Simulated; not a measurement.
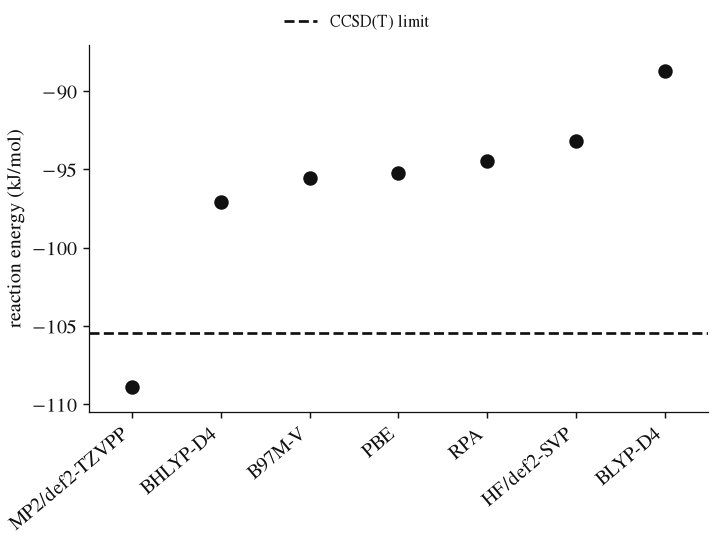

Electronic reaction energy of C₃H₈FN (NCCCF) + H₂ ([H][H]) → C₃H₉N (CCCN) + HF (F) (SMILES in brackets) at several levels (functionals in def2-TZVPP unless a basis is named), isolated molecules at PBE0-D4 triple-zeta geometries, minima by their frequencies, no zero-point or thermal terms. The line is frozen-core CCSD(T) at the basis limit (MP2 extrapolated from triple and quadruple zeta, plus CCSD(T) less MP2 in a smaller set). RPA holds a correlation term that converges slowly with the basis, so part of the distance to the limit is basis error. No dispersion term is added to PBE. The distance of MP2/def2-TZVPP and HF/def2-SVP to the limit includes basis error.

Question: Which level comes closest to the line (CCSD(T) limit), and which misses most?

Answer: Closest MP2/def2-TZVPP (−108.9 kJ/mol), against −105.4 kJ/mol; farthest BLYP-D4 (−88.7 kJ/mol).

Question: What do zero-point energy and temperature add?

Answer: Zero-point change 16.2 kJ/mol; at 298.15 K and 1 bar the CCSD(T) limit plus thermal terms gives an enthalpy of reaction of −90.9 and a free energy of −96.9 kJ/mol (harmonic PBE0-D4 modes, ideal gas).

Note: one conformer of each flexible molecule.
